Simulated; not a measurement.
Molecular dynamics, with input and output: SiNH5OF2 (part 1 of 4)

- system: SiNH5OF2
- method: RKS CAM-B3LYP-D4/def2-SVP

It belongs to a series of runs on one base structure; here: dynamics from the highest image of the converged band. Figures and captions count atoms from 1; the log counts them from 0 in places.

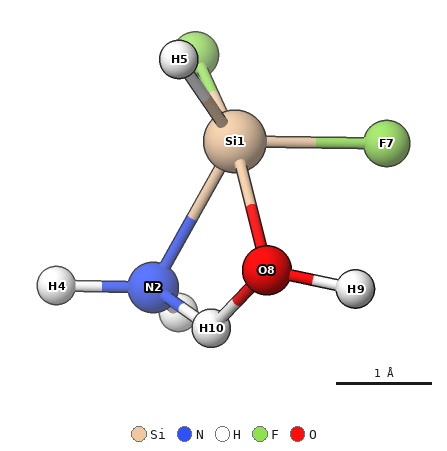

**Figure 1.** The structure as given in the input (ball-and-stick view, seen at a tilt; atoms are numbered from 1 in the order of the input).

## Input
```yaml
crystal:
  periodic: [false, false, false]
  atoms:
    - { symbol: Si, position_ang: [0.159268, -0.158897, 0.159373] }
    - { symbol: "N", position_ang: [0.055112, -0.13126, 2.018171] }
    - { symbol: H, position_ang: [-0.900267, -0.035458, 2.365179] }
    - { symbol: H, position_ang: [0.627751, 0.576675, 2.480084] }
    - { symbol: H, position_ang: [1.373819, 0.265555, -0.554127] }
    - { symbol: F, position_ang: [-0.709446, 1.220808, -0.048722] }
    - { symbol: F, position_ang: [-0.954293, -1.148522, -0.504039] }
    - { symbol: O, position_ang: [1.072273, -1.739673, 0.772965] }
    - { symbol: H, position_ang: [0.726999, -2.57922, 0.441996] }
    - { symbol: H, position_ang: [0.599084, -1.259308, 1.805519] }
basis:
  gaussian: { orbitals: def2-SVP }
hamiltonian:
  xc: cam_b3lyp
  dispersion: d4
md:
  timestep: 0.5
  n_steps: 200
  ensemble: nve
  temperature: 100.0
  initial_velocities: maxwell_boltzmann
  seed: 11747
```

Launch command:
```bash
dft run input.yaml --threads 4 --pin off --max-ram 5120MiB --backend cpu --events-out ev --progress --plain --runs-dir out
```

## Log
```
Engine: dft, aarch64-unknown-linux-gnu
Functional definition: CAM-B3LYP
  parameter alpha = 0.19
  parameter beta = 0.46
  parameter omega = 0.33/bohr
  parameter ac = 0.81
  exchange = (1 - alpha - beta)*b88_x + beta*b88_x_sr(omega) + alpha*exact_x + beta*exact_x_lr(omega)
  correlation = (1 - ac)*vwn5_c + ac*lyp_c
1019 factors; integrals over basis functions are off by at most 3.9e-4 eV
324 factors; integrals over basis functions are off by at most 9.1e-7 eV
mean field evaluation 1: about -16914.1079 eV, gradient 6.6e1 eV
mean field evaluation 2: about -16912.5738 eV, gradient 7.5e1 eV
mean field evaluation 4: about -16921.5169 eV, gradient 2.5e0 eV
mean field evaluation 8: about -16921.5379 eV, gradient 1.1e-1 eV
mean field evaluation 16: about -16921.5379 eV, gradient 1.6e-5 eV
mean field -16921.53790358 eV, -621.8550481264 hartree, gradient 1.6e-5 eV, S^2 0.000000; 0 other end points of the search recorded, 0 dependent functions left out
the calculation of the forces begins
reference -16921.53800893 eV, -621.8550519979 hartree; 26, 26 occupied and 73, 73 virtual orbitals, 1019 factors
md step     0: t =     0.00 fs  T =   100.0 K  F+E_penalty+E_count = -16921.68375544 eV  E_kin = 0.103408 eV  conserved = -16921.58034744 eV  (26 SCF iters)
these checks for a lower state are left out or cut short: starts, cluster_reference, orbital_swaps, neighbouring_geometries, increment
1019 factors; integrals over basis functions are off by at most 3.9e-4 eV
324 factors; integrals over basis functions are off by at most 9.1e-7 eV
mean field -16921.53560687 eV, -621.8549637238 hartree, gradient 6.5e-5 eV, S^2 0.000000; 0 other end points of the search recorded, 0 dependent functions left out
the calculation of the forces begins
reference -16921.53571200 eV, -621.8549675872 hartree; 26, 26 occupied and 73, 73 virtual orbitals, 1019 factors
md step     1: t =     0.50 fs  T =    97.8 K  F+E_penalty+E_count = -16921.68148196 eV  E_kin = 0.101176 eV  conserved = -16921.58030626 eV  (28 SCF iters)
[... from here on the SCF iterations and repeated set-up lines of each step are left out, up to the last step ...]
md step     2: t =     1.00 fs  T =    92.3 K  F+E_penalty+E_count = -16921.67564107 eV  E_kin = 0.095445 eV  conserved = -16921.58019607 eV  (28 SCF iters)
md step     3: t =     1.50 fs  T =    85.0 K  F+E_penalty+E_count = -16921.66794413 eV  E_kin = 0.087879 eV  conserved = -16921.58006542 eV  (28 SCF iters)
md step     4: t =     2.00 fs  T =    77.8 K  F+E_penalty+E_count = -16921.66041705 eV  E_kin = 0.080444 eV  conserved = -16921.57997349 eV  (24 SCF iters)
md step     5: t =     2.50 fs  T =    72.1 K  F+E_penalty+E_count = -16921.65448942 eV  E_kin = 0.074532 eV  conserved = -16921.57995770 eV  (24 SCF iters)
md step     6: t =     3.00 fs  T =    68.1 K  F+E_penalty+E_count = -16921.65042633 eV  E_kin = 0.070415 eV  conserved = -16921.58001120 eV  (24 SCF iters)
md step     7: t =     3.50 fs  T =    65.1 K  F+E_penalty+E_count = -16921.64742722 eV  E_kin = 0.067337 eV  conserved = -16921.58009012 eV  (24 SCF iters)
md step     8: t =     4.00 fs  T =    62.0 K  F+E_penalty+E_count = -16921.64428741 eV  E_kin = 0.064144 eV  conserved = -16921.58014350 eV  (24 SCF iters)
md step     9: t =     4.50 fs  T =    58.1 K  F+E_penalty+E_count = -16921.64018231 eV  E_kin = 0.060041 eV  conserved = -16921.58014150 eV  (24 SCF iters)
md step    10: t =     5.00 fs  T =    53.2 K  F+E_penalty+E_count = -16921.63513225 eV  E_kin = 0.055044 eV  conserved = -16921.58008796 eV  (24 SCF iters)
md step    11: t =     5.50 fs  T =    48.3 K  F+E_penalty+E_count = -16921.62995601 eV  E_kin = 0.049944 eV  conserved = -16921.58001247 eV  (24 SCF iters)
md step    12: t =     6.00 fs  T =    44.4 K  F+E_penalty+E_count = -16921.62581920 eV  E_kin = 0.045866 eV  conserved = -16921.57995303 eV  (23 SCF iters)
md step    13: t =     6.50 fs  T =    42.3 K  F+E_penalty+E_count = -16921.62364205 eV  E_kin = 0.043702 eV  conserved = -16921.57993957 eV  (24 SCF iters)
md step    14: t =     7.00 fs  T =    42.2 K  F+E_penalty+E_count = -16921.62363292 eV  E_kin = 0.043652 eV  conserved = -16921.57998133 eV  (24 SCF iters)
md step    15: t =     7.50 fs  T =    43.6 K  F+E_penalty+E_count = -16921.62513423 eV  E_kin = 0.045069 eV  conserved = -16921.58006514 eV  (24 SCF iters)
md step    16: t =     8.00 fs  T =    45.1 K  F+E_penalty+E_count = -16921.62683477 eV  E_kin = 0.046677 eV  conserved = -16921.58015809 eV  (24 SCF iters)
md step    17: t =     8.50 fs  T =    45.5 K  F+E_penalty+E_count = -16921.62728722 eV  E_kin = 0.047067 eV  conserved = -16921.58022011 eV  (25 SCF iters)
md step    18: t =     9.00 fs  T =    43.8 K  F+E_penalty+E_count = -16921.62553783 eV  E_kin = 0.045318 eV  conserved = -16921.58022017 eV  (28 SCF iters)
md step    19: t =     9.50 fs  T =    40.1 K  F+E_penalty+E_count = -16921.62160196 eV  E_kin = 0.041449 eV  conserved = -16921.58015309 eV  (25 SCF iters)
md step    20: t =    10.00 fs  T =    35.3 K  F+E_penalty+E_count = -16921.61653472 eV  E_kin = 0.036490 eV  conserved = -16921.58004518 eV  (27 SCF iters)
md step    21: t =    10.50 fs  T =    31.0 K  F+E_penalty+E_count = -16921.61201855 eV  E_kin = 0.032076 eV  conserved = -16921.57994267 eV  (24 SCF iters)
md step    22: t =    11.00 fs  T =    28.8 K  F+E_penalty+E_count = -16921.60964972 eV  E_kin = 0.029762 eV  conserved = -16921.57988735 eV  (24 SCF iters)
md step    23: t =    11.50 fs  T =    29.4 K  F+E_penalty+E_count = -16921.61029498 eV  E_kin = 0.030400 eV  conserved = -16921.57989472 eV  (24 SCF iters)
md step    24: t =    12.00 fs  T =    32.8 K  F+E_penalty+E_count = -16921.61385067 eV  E_kin = 0.033902 eV  conserved = -16921.57994843 eV  (25 SCF iters)
md step    25: t =    12.50 fs  T =    38.2 K  F+E_penalty+E_count = -16921.61948943 eV  E_kin = 0.039476 eV  conserved = -16921.58001323 eV  (28 SCF iters)
md step    26: t =    13.00 fs  T =    44.6 K  F+E_penalty+E_count = -16921.62620336 eV  E_kin = 0.046148 eV  conserved = -16921.58005531 eV  (27 SCF iters)
md step    27: t =    13.50 fs  T =    51.5 K  F+E_penalty+E_count = -16921.63332992 eV  E_kin = 0.053271 eV  conserved = -16921.58005885 eV  (27 SCF iters)
md step    28: t =    14.00 fs  T =    58.8 K  F+E_penalty+E_count = -16921.64080772 eV  E_kin = 0.060777 eV  conserved = -16921.58003069 eV  (27 SCF iters)
md step    29: t =    14.50 fs  T =    66.8 K  F+E_penalty+E_count = -16921.64908075 eV  E_kin = 0.069086 eV  conserved = -16921.57999489 eV  (27 SCF iters)
md step    30: t =    15.00 fs  T =    76.2 K  F+E_penalty+E_count = -16921.65873422 eV  E_kin = 0.078753 eV  conserved = -16921.57998110 eV  (27 SCF iters)
md step    31: t =    15.50 fs  T =    87.1 K  F+E_penalty+E_count = -16921.67004300 eV  E_kin = 0.090031 eV  conserved = -16921.58001182 eV  (27 SCF iters)
md step    32: t =    16.00 fs  T =    99.2 K  F+E_penalty+E_count = -16921.68262995 eV  E_kin = 0.102536 eV  conserved = -16921.58009396 eV  (27 SCF iters)
md step    33: t =    16.50 fs  T =   111.4 K  F+E_penalty+E_count = -16921.69537748 eV  E_kin = 0.115163 eV  conserved = -16921.58021433 eV  (27 SCF iters)
md step    34: t =    17.00 fs  T =   122.1 K  F+E_penalty+E_count = -16921.70665277 eV  E_kin = 0.126310 eV  conserved = -16921.58034236 eV  (27 SCF iters)
md step    35: t =    17.50 fs  T =   129.9 K  F+E_penalty+E_count = -16921.71480221 eV  E_kin = 0.134366 eV  conserved = -16921.58043662 eV  (27 SCF iters)
md step    36: t =    18.00 fs  T =   133.8 K  F+E_penalty+E_count = -16921.71879018 eV  E_kin = 0.138333 eV  conserved = -16921.58045708 eV  (27 SCF iters)
md step    37: t =    18.50 fs  T =   133.9 K  F+E_penalty+E_count = -16921.71879775 eV  E_kin = 0.138421 eV  conserved = -16921.58037627 eV  (27 SCF iters)
md step    38: t =    19.00 fs  T =   131.9 K  F+E_penalty+E_count = -16921.71658382 eV  E_kin = 0.136389 eV  conserved = -16921.58019478 eV  (27 SCF iters)
md step    39: t =    19.50 fs  T =   131.0 K  F+E_penalty+E_count = -16921.71537599 eV  E_kin = 0.135416 eV  conserved = -16921.57995956 eV  (26 SCF iters)
md step    40: t =    20.00 fs  T =   134.7 K  F+E_penalty+E_count = -16921.71905483 eV  E_kin = 0.139285 eV  conserved = -16921.57976940 eV  (26 SCF iters)
md step    41: t =    20.50 fs  T =   145.9 K  F+E_penalty+E_count = -16921.73061087 eV  E_kin = 0.150869 eV  conserved = -16921.57974158 eV  (25 SCF iters)
md step    42: t =    21.00 fs  T =   164.9 K  F+E_penalty+E_count = -16921.75042246 eV  E_kin = 0.170486 eV  conserved = -16921.57993602 eV  (26 SCF iters)
md step    43: t =    21.50 fs  T =   188.7 K  F+E_penalty+E_count = -16921.77544587 eV  E_kin = 0.195151 eV  conserved = -16921.58029501 eV  (26 SCF iters)
md step    44: t =    22.00 fs  T =   212.2 K  F+E_penalty+E_count = -16921.80013755 eV  E_kin = 0.219472 eV  conserved = -16921.58066530 eV  (26 SCF iters)
md step    45: t =    22.50 fs  T =   230.0 K  F+E_penalty+E_count = -16921.81876314 eV  E_kin = 0.237871 eV  conserved = -16921.58089172 eV  (26 SCF iters)
md step    46: t =    23.00 fs  T =   238.7 K  F+E_penalty+E_count = -16921.82775186 eV  E_kin = 0.246852 eV  conserved = -16921.58089945 eV  (27 SCF iters)
md step    47: t =    23.50 fs  T =   238.1 K  F+E_penalty+E_count = -16921.82687833 eV  E_kin = 0.246167 eV  conserved = -16921.58071131 eV  (27 SCF iters)
md step    48: t =    24.00 fs  T =   230.7 K  F+E_penalty+E_count = -16921.81897650 eV  E_kin = 0.238567 eV  conserved = -16921.58040949 eV  (27 SCF iters)
md step    49: t =    24.50 fs  T =   221.1 K  F+E_penalty+E_count = -16921.80869796 eV  E_kin = 0.228607 eV  conserved = -16921.58009120 eV  (27 SCF iters)
md step    50: t =    25.00 fs  T =   213.9 K  F+E_penalty+E_count = -16921.80101526 eV  E_kin = 0.221181 eV  conserved = -16921.57983432 eV  (27 SCF iters)
md step    51: t =    25.50 fs  T =   213.0 K  F+E_penalty+E_count = -16921.79997442 eV  E_kin = 0.220285 eV  conserved = -16921.57968956 eV  (27 SCF iters)
md step    52: t =    26.00 fs  T =   220.7 K  F+E_penalty+E_count = -16921.80786301 eV  E_kin = 0.228179 eV  conserved = -16921.57968420 eV  (27 SCF iters)
md step    53: t =    26.50 fs  T =   236.9 K  F+E_penalty+E_count = -16921.82475656 eV  E_kin = 0.244926 eV  conserved = -16921.57983051 eV  (27 SCF iters)
md step    54: t =    27.00 fs  T =   259.4 K  F+E_penalty+E_count = -16921.84835036 eV  E_kin = 0.268227 eV  conserved = -16921.58012368 eV  (26 SCF iters)
md step    55: t =    27.50 fs  T =   283.9 K  F+E_penalty+E_count = -16921.87411840 eV  E_kin = 0.293595 eV  conserved = -16921.58052310 eV  (26 SCF iters)
md step    56: t =    28.00 fs  T =   304.8 K  F+E_penalty+E_count = -16921.89607645 eV  E_kin = 0.315155 eV  conserved = -16921.58092115 eV  (26 SCF iters)
md step    57: t =    28.50 fs  T =   316.6 K  F+E_penalty+E_count = -16921.90856482 eV  E_kin = 0.327432 eV  conserved = -16921.58113236 eV  (26 SCF iters)
md step    58: t =    29.00 fs  T =   317.3 K  F+E_penalty+E_count = -16921.90909995 eV  E_kin = 0.328140 eV  conserved = -16921.58095959 eV  (26 SCF iters)
md step    59: t =    29.50 fs  T =   310.2 K  F+E_penalty+E_count = -16921.90116036 eV  E_kin = 0.320792 eV  conserved = -16921.58036848 eV  (26 SCF iters)
md step    60: t =    30.00 fs  T =   304.3 K  F+E_penalty+E_count = -16921.89432623 eV  E_kin = 0.314674 eV  conserved = -16921.57965217 eV  (25 SCF iters)
md step    61: t =    30.50 fs  T =   309.8 K  F+E_penalty+E_count = -16921.89963735 eV  E_kin = 0.320317 eV  conserved = -16921.57931998 eV  (26 SCF iters)
md step    62: t =    31.00 fs  T =   331.1 K  F+E_penalty+E_count = -16921.92209175 eV  E_kin = 0.342431 eV  conserved = -16921.57966025 eV  (26 SCF iters)
md step    63: t =    31.50 fs  T =   363.7 K  F+E_penalty+E_count = -16921.95651795 eV  E_kin = 0.376079 eV  conserved = -16921.58043858 eV  (26 SCF iters)
md step    64: t =    32.00 fs  T =   396.3 K  F+E_penalty+E_count = -16921.99097371 eV  E_kin = 0.409843 eV  conserved = -16921.58113030 eV  (26 SCF iters)
md step    65: t =    32.50 fs  T =   418.8 K  F+E_penalty+E_count = -16922.01447182 eV  E_kin = 0.433092 eV  conserved = -16921.58138011 eV  (26 SCF iters, 3 dispersion substeps)
md step    66: t =    33.00 fs  T =   426.8 K  F+E_penalty+E_count = -16922.02251751 eV  E_kin = 0.441341 eV  conserved = -16921.58117690 eV  (26 SCF iters, 3 dispersion substeps)
md step    67: t =    33.50 fs  T =   422.5 K  F+E_penalty+E_count = -16922.01763885 eV  E_kin = 0.436922 eV  conserved = -16921.58071705 eV  (26 SCF iters, 3 dispersion substeps)
md step    68: t =    34.00 fs  T =   412.3 K  F+E_penalty+E_count = -16922.00661291 eV  E_kin = 0.426396 eV  conserved = -16921.58021733 eV  (26 SCF iters, 3 dispersion substeps)
md step    69: t =    34.50 fs  T =   403.5 K  F+E_penalty+E_count = -16921.99711859 eV  E_kin = 0.417291 eV  conserved = -16921.57982782 eV  (26 SCF iters, 3 dispersion substeps)
md step    70: t =    35.00 fs  T =   401.9 K  F+E_penalty+E_count = -16921.99526755 eV  E_kin = 0.415638 eV  conserved = -16921.57962975 eV  (26 SCF iters, 3 dispersion substeps)
md step    71: t =    35.50 fs  T =   410.5 K  F+E_penalty+E_count = -16922.00418937 eV  E_kin = 0.424529 eV  conserved = -16921.57966012 eV  (26 SCF iters, 3 dispersion substeps)
md step    72: t =    36.00 fs  T =   428.8 K  F+E_penalty+E_count = -16922.02337404 eV  E_kin = 0.443447 eV  conserved = -16921.57992662 eV  (26 SCF iters, 3 dispersion substeps)
md step    73: t =    36.50 fs  T =   452.8 K  F+E_penalty+E_count = -16922.04859003 eV  E_kin = 0.468195 eV  conserved = -16921.58039515 eV  (26 SCF iters, 3 dispersion substeps)
md step    74: t =    37.00 fs  T =   475.4 K  F+E_penalty+E_count = -16922.07255688 eV  E_kin = 0.491600 eV  conserved = -16921.58095726 eV  (26 SCF iters, 3 dispersion substeps)
md step    75: t =    37.50 fs  T =   488.8 K  F+E_penalty+E_count = -16922.08682792 eV  E_kin = 0.505427 eV  conserved = -16921.58140122 eV  (26 SCF iters, 3 dispersion substeps)
md step    76: t =    38.00 fs  T =   487.1 K  F+E_penalty+E_count = -16922.08519523 eV  E_kin = 0.503750 eV  conserved = -16921.58144495 eV  (26 SCF iters, 3 dispersion substeps)
md step    77: t =    38.50 fs  T =   470.9 K  F+E_penalty+E_count = -16922.06790431 eV  E_kin = 0.486997 eV  conserved = -16921.58090701 eV  (26 SCF iters, 3 dispersion substeps)
md step    78: t =    39.00 fs  T =   448.7 K  F+E_penalty+E_count = -16922.04400931 eV  E_kin = 0.464042 eV  conserved = -16921.57996757 eV  (26 SCF iters, 3 dispersion substeps)
md step    79: t =    39.50 fs  T =   434.2 K  F+E_penalty+E_count = -16922.02818398 eV  E_kin = 0.448953 eV  conserved = -16921.57923093 eV  (26 SCF iters, 3 dispersion substeps)
md step    80: t =    40.00 fs  T =   437.4 K  F+E_penalty+E_count = -16922.03160401 eV  E_kin = 0.452322 eV  conserved = -16921.57928182 eV  (26 SCF iters, 3 dispersion substeps)
md step    81: t =    40.50 fs  T =   457.8 K  F+E_penalty+E_count = -16922.05349556 eV  E_kin = 0.473407 eV  conserved = -16921.58008903 eV  (26 SCF iters, 3 dispersion substeps)
md step    82: t =    41.00 fs  T =   484.1 K  F+E_penalty+E_count = -16922.08159143 eV  E_kin = 0.500556 eV  conserved = -16921.58103559 eV  (26 SCF iters, 3 dispersion substeps)
md step    83: t =    41.50 fs  T =   502.4 K  F+E_penalty+E_count = -16922.10109231 eV  E_kin = 0.519561 eV  conserved = -16921.58153166 eV  (26 SCF iters, 3 dispersion substeps)
md step    84: t =    42.00 fs  T =   505.0 K  F+E_penalty+E_count = -16922.10361303 eV  E_kin = 0.522186 eV  conserved = -16921.58142658 eV  (26 SCF iters, 3 dispersion substeps)
md step    85: t =    42.50 fs  T =   492.2 K  F+E_penalty+E_count = -16922.08992927 eV  E_kin = 0.509008 eV  conserved = -16921.58092127 eV  (26 SCF iters, 3 dispersion substeps)
md step    86: t =    43.00 fs  T =   470.9 K  F+E_penalty+E_count = -16922.06730227 eV  E_kin = 0.486997 eV  conserved = -16921.58030495 eV  (26 SCF iters, 3 dispersion substeps)
md step    87: t =    43.50 fs  T =   450.0 K  F+E_penalty+E_count = -16922.04510591 eV  E_kin = 0.465309 eV  conserved = -16921.57979719 eV  (26 SCF iters, 3 dispersion substeps)
md step    88: t =    44.00 fs  T =   436.9 K  F+E_penalty+E_count = -16922.03127247 eV  E_kin = 0.451752 eV  conserved = -16921.57952013 eV  (26 SCF iters, 3 dispersion substeps)
md step    89: t =    44.50 fs  T =   435.8 K  F+E_penalty+E_count = -16922.03019496 eV  E_kin = 0.450672 eV  conserved = -16921.57952314 eV  (26 SCF iters, 3 dispersion substeps)
md step    90: t =    45.00 fs  T =   446.8 K  F+E_penalty+E_count = -16922.04183857 eV  E_kin = 0.462034 eV  conserved = -16921.57980458 eV  (26 SCF iters, 3 dispersion substeps)
md step    91: t =    45.50 fs  T =   465.6 K  F+E_penalty+E_count = -16922.06177368 eV  E_kin = 0.481463 eV  conserved = -16921.58031110 eV  (26 SCF iters, 3 dispersion substeps)
md step    92: t =    46.00 fs  T =   484.7 K  F+E_penalty+E_count = -16922.08214612 eV  E_kin = 0.501235 eV  conserved = -16921.58091093 eV  (26 SCF iters, 3 dispersion substeps)
md step    93: t =    46.50 fs  T =   495.6 K  F+E_penalty+E_count = -16922.09391390 eV  E_kin = 0.512540 eV  conserved = -16921.58137370 eV  (26 SCF iters, 3 dispersion substeps)
md step    94: t =    47.00 fs  T =   492.4 K  F+E_penalty+E_count = -16922.09056225 eV  E_kin = 0.509158 eV  conserved = -16921.58140447 eV  (26 SCF iters, 3 dispersion substeps)
md step    95: t =    47.50 fs  T =   475.5 K  F+E_penalty+E_count = -16922.07251478 eV  E_kin = 0.491690 eV  conserved = -16921.58082453 eV  (26 SCF iters, 3 dispersion substeps)
md step    96: t =    48.00 fs  T =   454.1 K  F+E_penalty+E_count = -16922.04942513 eV  E_kin = 0.469582 eV  conserved = -16921.57984351 eV  (26 SCF iters, 3 dispersion substeps)
md step    97: t =    48.50 fs  T =   442.4 K  F+E_penalty+E_count = -16922.03654120 eV  E_kin = 0.457434 eV  conserved = -16921.57910692 eV  (26 SCF iters, 3 dispersion substeps)
md step    98: t =    49.00 fs  T =   450.4 K  F+E_penalty+E_count = -16922.04498794 eV  E_kin = 0.465776 eV  conserved = -16921.57921181 eV  (26 SCF iters, 3 dispersion substeps)
md step    99: t =    49.50 fs  T =   476.8 K  F+E_penalty+E_count = -16922.07314580 eV  E_kin = 0.493053 eV  conserved = -16921.58009233 eV  (26 SCF iters, 3 dispersion substeps)
md step   100: t =    50.00 fs  T =   509.2 K  F+E_penalty+E_count = -16922.10761847 eV  E_kin = 0.526532 eV  conserved = -16921.58108597 eV  (26 SCF iters, 3 dispersion substeps)
md step   101: t =    50.50 fs  T =   533.1 K  F+E_penalty+E_count = -16922.13288329 eV  E_kin = 0.551296 eV  conserved = -16921.58158681 eV  (26 SCF iters, 3 dispersion substeps)
md step   102: t =    51.00 fs  T =   540.6 K  F+E_penalty+E_count = -16922.14051309 eV  E_kin = 0.559057 eV  conserved = -16921.58145612 eV  (26 SCF iters, 3 dispersion substeps)
md step   103: t =    51.50 fs  T =   532.7 K  F+E_penalty+E_count = -16922.13175602 eV  E_kin = 0.550841 eV  conserved = -16921.58091542 eV  (26 SCF iters, 3 dispersion substeps)
md step   104: t =    52.00 fs  T =   516.6 K  F+E_penalty+E_count = -16922.11452721 eV  E_kin = 0.534255 eV  conserved = -16921.58027173 eV  (26 SCF iters, 3 dispersion substeps)
md step   105: t =    52.50 fs  T =   501.9 K  F+E_penalty+E_count = -16922.09872155 eV  E_kin = 0.518963 eV  conserved = -16921.57975876 eV  (26 SCF iters, 3 dispersion substeps)
```

The CAM-B3LYP-D4/def2-SVP dynamics run behind this (10 atoms in its input) took 4 min (wall time) on 4 threads of Arm Neoverse V1, with a peak memory of 0.24 GiB. The host was shared with other jobs. The program was a development build.
